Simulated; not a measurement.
C2H6O2: several calculations on one system

**1. Relaxation**

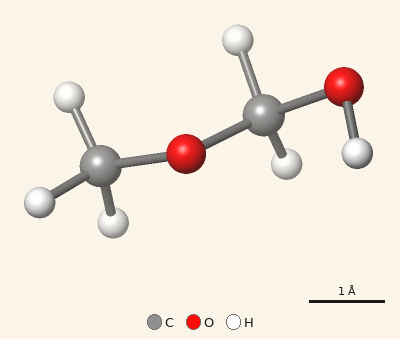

Starting structure of C2H6O2. A ball-and-stick model, seen from a free direction.

The run was meant to prepare an end point of a later path (torsion) calculation, from a guessed geometry; whether the relaxed structure still is that end point isn't judged here.

All numbers below come from RKS r2SCAN-D4/def2-SVP.

The input:
```yaml
crystal:
  periodic: [false, false, false]
  atoms:
    - { symbol: C, position_ang: [-0.0266, 1.2669, -0.5141] }
    - { symbol: O, position_ang: [-0.4192, 0.3445, 0.4587] }
    - { symbol: C, position_ang: [0.2148, -0.8796, 0.2155] }
    - { symbol: O, position_ang: [0.0144, -1.7427, 1.292] }
    - { symbol: H, position_ang: [-0.3609, 0.9541, -1.5395] }
    - { symbol: H, position_ang: [-0.6216, 2.2495, -0.3104] }
    - { symbol: H, position_ang: [1.0243, 1.5299, -0.4937] }
    - { symbol: H, position_ang: [1.3709, -0.7212, 0.1972] }
    - { symbol: H, position_ang: [-0.0854, -1.3154, -0.6675] }
    - { symbol: H, position_ang: [-1.0277, -1.7372, 1.3648] }
basis:
  gaussian: { orbitals: def2-SVP }
hamiltonian:
  xc: r2scan
  dispersion: d4
relax:
  f_tol: 0.015
  max_steps: 40
```

Command:
```bash
dft run input.yaml --threads 2 --pin off --max-ram 3072MiB --backend cpu --events-out ev --progress --plain --runs-dir out
```

**Predict the outcome.**

H7 moves most after the best rigid fit: 0.14 Å. By element the largest moves are H 0.14 Å, O 0.11 Å, C 0.09 Å. Some distances before and after: C3–H9 1.029 → 1.120 Å, O4–H10 1.045 → 0.968 Å, C1–H6 1.167 → 1.099 Å, C3–H8 1.167 → 1.110 Å. Among the angles between lasting bonds that change: C3–O4–H10 101.2° → 107.0°, H5–C1–H6 104.0° → 108.6°, H5–C1–H7 111.9° → 107.7°. The energy falls by 0.474 eV in 5 accepted moves (6 points after the start). Largest force component: 3.6 eV/Å at the start, 0.0097 eV/Å at the end. The line search rejected the trial step at point 5 of the run, counted from 0.

History of the run:

```
step  E − E(0), eV  largest force component, eV/Å      note
   0        0.0000                         3.6140          
   1       -0.4150                         1.1896          
   2       -0.4664                         0.3344          
   3       -0.4710                         0.2343          
   4       -0.4732                         0.0672          
   5       -0.4732                         0.0713  rejected
   6       -0.4735                         0.0097
```

The structure at the end:

```xyz
10

C    -0.0736    1.2969   -0.5262
O    -0.3242    0.3838    0.5072
C     0.2754   -0.8670    0.2827
O    -0.0740   -1.7333    1.2957
H    -0.4370    0.9256   -1.5074
H    -0.6025    2.2297   -0.2862
H     1.0075    1.5231   -0.6296
H     1.3824   -0.7848    0.2956
H    -0.0310   -1.2364   -0.7289
H    -1.0400   -1.7887    1.3001
```

After the run, drawn alike:

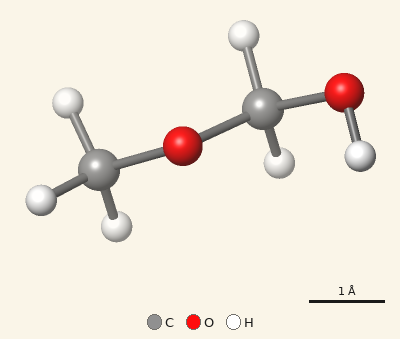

**2. Relaxation**

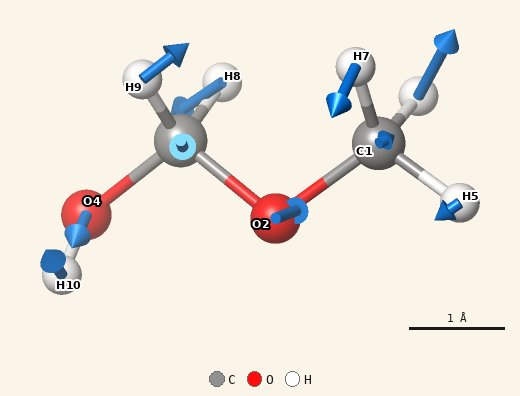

A relaxation of C$_{2}$H$_{6}$O$_{2}$. The starting structure is drawn; blue arrows show the displacements, 5 times their true length. The two geometries are superimposed by the best rigid fit.

The picture is a ball-and-stick view, seen at a tilt.

The run was meant to prepare an end point of a later path (torsion) calculation, from a guessed geometry; whether the relaxed structure still is that end point isn't judged here.

The calculation used an electronic-structure code, RKS r2SCAN-D4/def2-SVP.

Input file:
```yaml
crystal:
  periodic: [false, false, false]
  atoms:
    - { symbol: C, position_ang: [-0.0266, 1.2669, -0.5141] }
    - { symbol: O, position_ang: [-0.4192, 0.3445, 0.4587] }
    - { symbol: C, position_ang: [-0.05311, 0.82336, 1.72211] }
    - { symbol: O, position_ang: [-0.62804, 0.03322, 2.71664] }
    - { symbol: H, position_ang: [-0.3609, 0.9541, -1.5395] }
    - { symbol: H, position_ang: [-0.6216, 2.2495, -0.3104] }
    - { symbol: H, position_ang: [1.0243, 1.5299, -0.4937] }
    - { symbol: H, position_ang: [-0.52977, 1.87501, 1.89183] }
    - { symbol: H, position_ang: [0.96713, 0.88576, 1.84439] }
    - { symbol: H, position_ang: [-0.29525, -0.91702, 2.43809] }
basis:
  gaussian: { orbitals: def2-SVP }
hamiltonian:
  xc: r2scan
  dispersion: d4
relax:
  f_tol: 0.015
  max_steps: 40
```

Run as
```bash
dft run input.yaml --threads 2 --pin off --max-ram 3072MiB --backend cpu --events-out ev --progress --plain --runs-dir out
```

Q: What did the optimiser do to the structure, and how much energy did it gain?

A: H6 moves most after the best rigid fit: 0.22 Å. Largest moves by element: H 0.22 Å, O 0.15 Å, C 0.11 Å. Among the contacts that change: C3–H9 1.029 → 1.120 Å, O4–H10 1.045 → 0.968 Å, C1–H6 1.167 → 1.109 Å, C1–H7 1.084 → 1.110 Å. Among the angles between lasting bonds that change: C3–O4–H10 101.2° → 107.0°, O2–C1–H6 106.9° → 112.1°, H5–C1–H6 104.0° → 108.4°. After 8 accepted moves (9 points after the start) the energy has fallen by 0.483 eV. The largest force component goes from 4.6 to 0.0052 eV/Å. The line search rejected the trial step at point 5 of the run, counted from 0.

**3. Path**

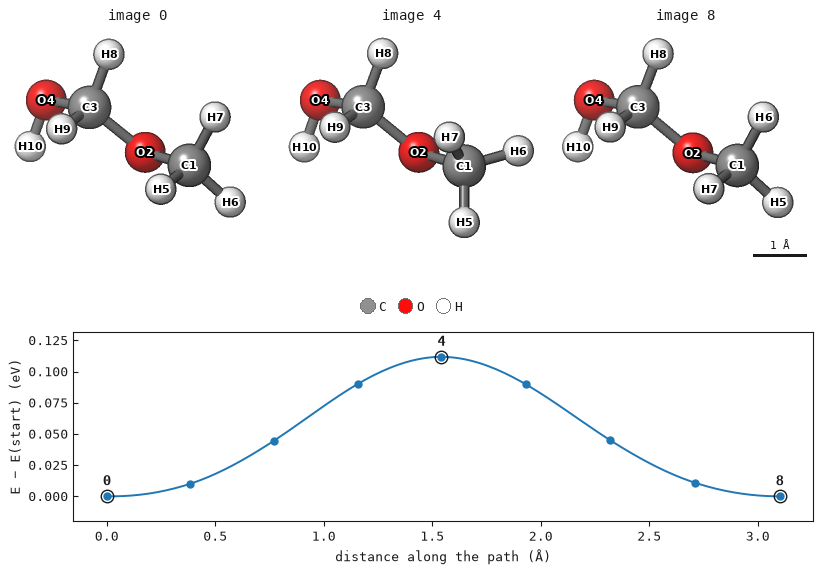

A search for the minimum-energy path of C$_{2}$H$_{6}$O$_{2}$ by the nudged elastic band. Images are numbered from 0 (start) to 8 (end). A ball-and-stick model, seen at a tilt.

These are results of RKS r2SCAN-D4/def2-SVP, not measurements. Settings: 7 movable images; climbing image; force threshold 0.05 eV/Å; iteration limit 60; starting path by image-dependent pair potential.

### What happens along the path, and what is the barrier?

The barrier is about 0.112 eV in both directions, with image 4 at the top; the ends have the same energy. The motion is a rotation about the C1–O2 bond by about 120°. No bond forms or breaks between the ends. Bond angles that change up to the highest image, for instance: O2–C1–H6 107.8° → 110.2°. The band is converged. At the top, the vibrational analysis gives one imaginary mode (238i cm⁻¹), as a transition state must have.

Wall-clock times: r2SCAN-D4/def2-SVP relaxation (2 runs, 10 atoms), 9.6 to 13 s each; r2SCAN-D4/def2-SVP path search (10 atoms), 43 s; r2SCAN-D4/def2-SVP vibrational analysis, 45 s. They ran on 2 threads of Intel Xeon Platinum 8488C (Sapphire Rapids). This isn't a like-for-like benchmark. The hosts were shared, so the times are rough. The program was a development build.
